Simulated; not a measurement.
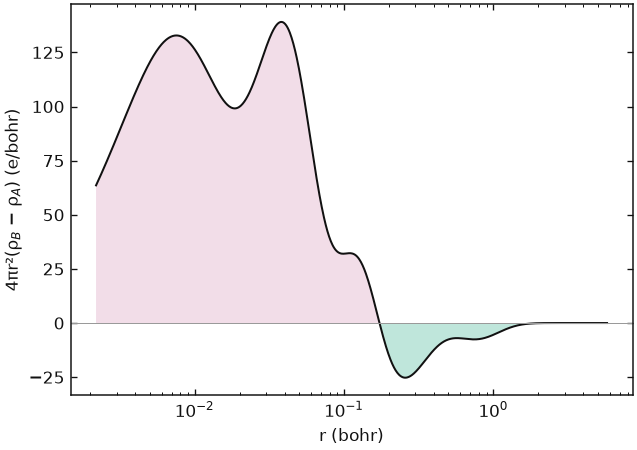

Two nuclei with the same 15 electrons, [Ne] 3s2 3p3, were computed: Am⁸⁰⁺; V⁸⁺. Method: scalar-relativistic Kohn-Sham, r2SCAN, spin-unpolarised, spherical densities, finite nucleus; computed with the in-house radial solver.

The plot shows the radial density of run B less that of run A; on the logarithmic r axis, areas aren't charges.

> Assign A and B and describe the change of the density.

A is V⁸⁺; B is Am⁸⁰⁺. B holds 10 electrons more than A where the difference is positive (most at r = 0.038 bohr) and 10 electrons fewer where it is negative (most at r = 0.26 bohr), with no net change. The larger nuclear charge draws every shell in.

Run times: two timed runs behind this took 0.06 s of wall time each, on one thread (processor not recorded).
